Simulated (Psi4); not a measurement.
# Single-point calculation, with input and output: C₂H₇AlO

- system: C₂H₇AlO
- method: BP86/cc-pVTZ, RKS (Psi4 1.11)

The geometry comes from this level: PBE0-D4/def2-TZVP.

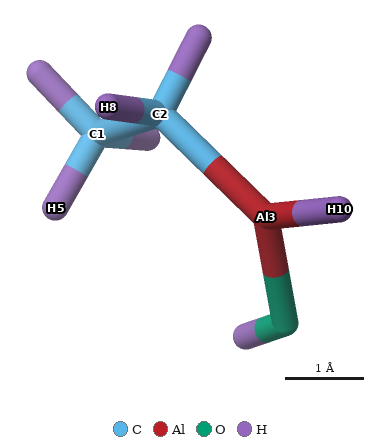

The structure as given in the input (stick view, seen at a tilt; atoms are numbered from 1 in the order of the input). Sticks mark near contacts. Bond lengths as drawn: Al–C 1.96 Å, Al–H 1.58 Å, Al–O 1.70 Å, C–C 1.53 Å, C–H 1.09 to 1.10 Å and H–O 0.96 Å.

**Input file (input.inp)**
```
memory 1600 mb

molecule {
  0 1
  C     -1.111600     0.829400     0.106400
  C      0.175900     0.388000     0.802000
  Al     1.254500    -0.947900    -0.137800
  O      0.762600    -1.576800    -1.639300
  H     -1.791000    -0.011900    -0.058700
  H     -1.662600     1.575000     0.687600
  H     -0.910600     1.273300    -0.872900
  H     -0.049300    -0.010000     1.800700
  H      0.818800     1.256800     0.997900
  H      2.622300    -1.522700     0.412400
  H     -0.043800    -1.310100    -2.077800
  symmetry c1
}

set {
  puream               true
  scf_type             df
  dft_radial_points    250
  dft_spherical_points 1202
}

result, w = energy('bp86/cc-pVTZ', return_wfn=True)
```

Run as:
```bash
psi4 -i input.inp -o input.out -n 1
```

**Log**
```
Psi4 1.11 release

   => Loading Basis Set <=

    Name: CC-PVTZ
    Role: ORBITAL
    Keyword: BASIS

         ---------------------------------------------------------
                                   SCF
                              RKS Reference
                        1 Threads,   1525 MiB Core
         ---------------------------------------------------------

  ==> Geometry <==

    Molecular point group: c1
    Full point group: C1

    Geometry (in Angstrom), charge = 0, multiplicity = 1:

       Center              X                  Y                   Z               Mass
    ------------   -----------------  -----------------  -----------------  -----------------
         C           -1.568076421082     1.301195458363     0.351452823313    12.000000000000
         C           -0.280576421082     0.859795458363     1.047052823313    12.000000000000
         AL           0.798023578918    -0.476104541637     0.107252823313    26.981538530000
         O            0.306123578918    -1.105004541637    -1.394247176687    15.994914619570
         H           -2.247476421082     0.459895458363     0.186352823313     1.007825032230
         H           -2.119076421082     2.046795458363     0.932652823313     1.007825032230
         H           -1.367076421082     1.745095458363    -0.627847176687     1.007825032230
         H           -0.505776421082     0.461795458363     2.045752823313     1.007825032230
         H            0.362323578918     1.728595458363     1.242952823313     1.007825032230
         H            2.165823578918    -1.050904541637     0.657452823313     1.007825032230
         H           -0.500276421082    -0.838304541637    -1.832747176687     1.007825032230

  Running in c1 symmetry.

  Rotational constants: A =      0.33994  B =      0.11722  C =      0.09002 [cm^-1]
  Rotational constants: A =  10191.22948  B =   3514.05934  C =   2698.73690 [MHz]
  Nuclear repulsion =  154.697806134129877

  Charge       = 0
  Multiplicity = 1
  Electrons    = 40
  Nalpha       = 20
  Nbeta        = 20

  ==> Algorithm <==

  SCF Algorithm Type is DF.
  DIIS enabled.
  MOM disabled.
  Fractional occupation disabled.
  Guess Type is SAD.
  Energy threshold   = 1.00e-06
  Density threshold  = 1.00e-06
  Integral threshold = 1.00e-12

  ==> Primary Basis <==

  Basis Set: CC-PVTZ
    Blend: CC-PVTZ
    Number of shells: 84
    Number of basis functions: 222
    Number of Cartesian functions: 249
    Spherical Harmonics?: true
    Max angular momentum: 3

  ==> DFT Potential <==

   => LibXC <=

    Version 7.1.2

   => Composite Functional: BP86 <=

    BP86 GGA Exchange-Correlation Functional

    Deriv               =              1
    GGA                 =           TRUE
    Meta                =          FALSE

    Exchange Hybrid     =          FALSE
    MP2 Hybrid          =          FALSE

   => Exchange Functionals <=

    1.0000     XC_GGA_X_B88

   => Correlation Functionals <=

    1.0000     XC_GGA_C_P86

   => LibXC Density Thresholds  <==

    XC_GGA_C_P86:  1.00E-15
    XC_GGA_X_B88:  1.00E-15

   => Molecular Quadrature <=

    Radial Scheme          =       TREUTLER
    Pruning Scheme         =           NONE
    Nuclear Scheme         =       TREUTLER

    Blocking Scheme        =         OCTREE
    BS radius alpha        =              1
    Pruning alpha          =              1
    Radial Points          =            250
    Spherical Points       =           1202
    Total Points           =        3091013
    Total Blocks           =          19664
    Max Points             =            256
    Max Functions          =            218
    Weights Tolerance      =       1.00E-15

   => Loading Basis Set <=

    Name: (CC-PVTZ AUX)
    Role: JKFIT
    Keyword: DF_BASIS_SCF

  ==> Integral Setup <==

  DFHelper Memory: AOs need 0.212 GiB; user supplied 0.212 GiB.
  SCF_SUBTYPE=INCORE selected. In-core MEM_DF algorithm will be used.
  Using in-core AOs.

  ==> MemDFJK: Density-Fitted J/K Matrices <==

    J tasked:                   Yes
    K tasked:                    No
    wK tasked:                   No
    Memory [MiB]:               217
    Algorithm:                 Core
    Schwarz Cutoff:           1E-12
    Mask sparsity (%):       4.4558
    Fitting Condition:        1E-10

   => Auxiliary Basis Set <=

  Basis Set: (CC-PVTZ AUX)
    Blend: CC-PVTZ-JKFIT
    Number of shells: 182
    Number of basis functions: 568
    Number of Cartesian functions: 678
    Spherical Harmonics?: true
    Max angular momentum: 4

  Cached 6.2% of DFT collocation blocks in 0.870 [GiB].

  Minimum eigenvalue in the overlap matrix is 9.1520794062E-04.
  Reciprocal condition number of the overlap matrix is 1.1589287094E-04.
    Using symmetric orthogonalization.

  ==> Pre-Iterations <==

  SCF Guess: Superposition of Atomic Densities via on-the-fly atomic UHF (no occupation information).

   -------------------------
    Irrep   Nso     Nmo
   -------------------------
     A        222     222
   -------------------------
    Total     222     222
   -------------------------

  ==> Iterations <==

                           Total Energy        Delta E     RMS |[F,P]|

   @DF-RKS iter SAD:  -397.40407155382371   -3.97404e+02   0.00000e+00
   @DF-RKS iter   1:  -397.39121963930012    1.28519e-02   6.13952e-03 DIIS/ADIIS
   @DF-RKS iter   2:  -394.62010480996270    2.77111e+00   1.13708e-02 DIIS/ADIIS
   @DF-RKS iter   3:  -398.10999356092515   -3.48989e+00   2.14401e-03 DIIS/ADIIS
   @DF-RKS iter   4:  -398.16740052149100   -5.74070e-02   1.47540e-03 DIIS/ADIIS
   @DF-RKS iter   5:  -398.21212385266512   -4.47233e-02   2.84179e-04 DIIS/ADIIS
   @DF-RKS iter   6:  -398.21446262965230   -2.33878e-03   7.14764e-05 DIIS
   @DF-RKS iter   7:  -398.21454569525628   -8.30656e-05   3.42340e-05 DIIS
   @DF-RKS iter   8:  -398.21457144534230   -2.57501e-05   4.30176e-06 DIIS
   @DF-RKS iter   9:  -398.21457185889494   -4.13553e-07   9.05292e-07 DIIS
  Energy and wave function converged.

  ==> Post-Iterations <==

   Electrons on quadrature grid:
      Ntotal   =   39.9999988489 ; deviation = -1.151e-06

    Orbital Energies [Eh]
    ---------------------

    Doubly Occupied:

       1A    -55.417335     2A    -18.753029     3A     -9.895717
       4A     -9.882350     5A     -3.921189     6A     -2.529417
       7A     -2.521419     8A     -2.519580     9A     -0.886737
      10A     -0.683776    11A     -0.552786    12A     -0.448863
      13A     -0.396689    14A     -0.381917    15A     -0.339337
      16A     -0.310223    17A     -0.309262    18A     -0.286380
      19A     -0.277281    20A     -0.232226

    Virtual:

      21A     -0.045600    22A     -0.020689    23A      0.018096
      24A      0.042783    25A      0.070845    26A      0.074953
      27A      0.080958    28A      0.090887    29A      0.106773
      30A      0.113527    31A      0.147072    32A      0.160982
      33A      0.170439    34A      0.184998    35A      0.202994
      36A      0.217568    37A      0.223236    38A      0.231651
      39A      0.255475    40A      0.304237    41A      0.310979
      42A      0.338498    43A      0.352365    44A      0.382605
      45A      0.394549    46A      0.404939    47A      0.413874
      48A      0.426491    49A      0.436479    50A      0.438713
      51A      0.457453    52A      0.474451    53A      0.518955
      54A      0.536566    55A      0.581503    56A      0.581974
      57A      0.630873    58A      0.650412    59A      0.653370
      60A      0.657819    61A      0.681940    62A      0.711071
      63A      0.717549    64A      0.737797    65A      0.741466
      66A      0.770966    67A      0.785506    68A      0.806662
      69A      0.810268    70A      0.838759    71A      0.858414
      72A      0.879358    73A      0.916627    74A      0.945461
      75A      0.956738    76A      0.974310    77A      0.980197
      78A      1.033893    79A      1.034218    80A      1.043792
      81A      1.061373    82A      1.073249    83A      1.081098
      84A      1.106481    85A      1.155468    86A      1.159379
      87A      1.175352    88A      1.200625    89A      1.242486
      90A      1.249600    91A      1.288031    92A      1.321197
      93A      1.327586    94A      1.333117    95A      1.351326
      96A      1.371352    97A      1.376477    98A      1.450096
      99A      1.460628   100A      1.510575   101A      1.522182
     102A      1.660476   103A      1.751407   104A      1.856624
     105A      1.902477   106A      2.023602   107A      2.028403
     108A      2.072011   109A      2.135082   110A      2.150036
     111A      2.227920   112A      2.247245   113A      2.303326
     114A      2.339269   115A      2.367838   116A      2.452017
     117A      2.482672   118A      2.488866   119A      2.520111
     120A      2.532728   121A      2.672424   122A      2.686283
     123A      2.697929   124A      2.707679   125A      2.763030
     126A      2.800844   127A      2.840752   128A      2.850016
     129A      2.895167   130A      2.918242   131A      2.953575
     132A      2.959511   133A      2.982881   134A      3.020589
     135A      3.031082   136A      3.104914   137A      3.111634
     138A      3.169962   139A      3.184919   140A      3.190608
     141A      3.209063   142A      3.252546   143A      3.258259
     144A      3.261516   145A      3.321968   146A      3.341442
     147A      3.352253   148A      3.365980   149A      3.404149
     150A      3.405617   151A      3.433972   152A      3.461637
     153A      3.480801   154A      3.494039   155A      3.555577
     156A      3.593506   157A      3.623046   158A      3.654097
     159A      3.679468   160A      3.689549   161A      3.700630
     162A      3.724190   163A      3.798954   164A      3.800998
     165A      3.832370   166A      3.856911   167A      3.872730
     168A      3.882780   169A      3.919374   170A      3.948630
     171A      3.987013   172A      3.994241   173A      4.015965
     174A      4.037757   175A      4.062058   176A      4.065889
     177A      4.079184   178A      4.112790   179A      4.184324
     180A      4.200468   181A      4.247565   182A      4.285348
     183A      4.286234   184A      4.370877   185A      4.441395
     186A      4.524116   187A      4.564755   188A      4.599782
     189A      4.714621   190A      4.742313   191A      4.754756
     192A      4.790129   193A      4.813067   194A      4.861776
     195A      4.876829   196A      4.979364   197A      5.056048
     198A      5.075498   199A      5.098880   200A      5.100353
     201A      5.220810   202A      5.270915   203A      5.276565
     204A      5.286000   205A      5.331096   206A      5.354979
     207A      5.360344   208A      5.393062   209A      5.792641
     210A      5.826170   211A      5.863455   212A      6.295524
     213A      6.379439   214A      6.415971   215A      6.469061
     216A      6.551426   217A      6.609299   218A      6.928724
     219A      7.143315   220A     11.132493   221A     11.612673
     222A     13.076176

    Final Occupation by Irrep:
              A
    DOCC [    20 ]
    NA   [    20 ]
    NB   [    20 ]

  @DF-RKS Final Energy:  -398.21457185889494

   => Energetics <=

    Nuclear Repulsion Energy =            154.6978061341298769
    One-Electron Energy =                -855.5963064723251819
    Two-Electron Energy =                 343.4722417046668284
    DFT Exchange-Correlation Energy =     -40.7883132253664940
    Empirical Dispersion Energy =           0.0000000000000000
    VV10 Nonlocal Energy =                  0.0000000000000000
    Total Energy =                       -398.2145718588949421

Computation Completed

Properties will be evaluated at   0.000000,   0.000000,   0.000000 [a0]

Properties computed using the SCF density matrix

 Multipole Moments:

 ------------------------------------------------------------------------------------
     Multipole            Electronic (a.u.)      Nuclear  (a.u.)        Total (a.u.)
 ------------------------------------------------------------------------------------

 L = 1.  Multiply by 2.5417464519 to convert [e a0] to [Debye]
 Dipole X            :          4.1316635           -4.6868172           -0.5551537
 Dipole Y            :         -4.2588016            4.7045078            0.4457063
 Dipole Z            :         -2.2267568            2.3355370            0.1087801
 Magnitude           :                                                    0.7201964

 ------------------------------------------------------------------------------------

	total time  =        181 seconds =       3.02 minutes

    Psi4 run time: 0:03:00.91
```

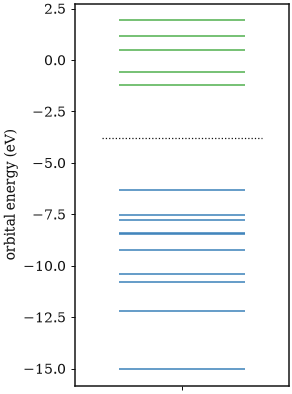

Orbital energies near the frontier; the dotted line parts filled from empty levels, and levels within 0.02 eV of each other stand side by side. Highest filled −6.32 eV, lowest empty −1.24 eV, 5.08 eV apart.

**Summary**

- outcome: converged
- total energy: −398.214572 hartree
- basis functions: 222
- HOMO: −6.32 eV
- LUMO: −1.24 eV
- dipole moment: 1.83 D
- hardware: 1 thread of Intel Xeon (Granite Rapids), 12 GiB of memory available, shared host
- wall time: 3 min
- peak memory: 1.7 GiB
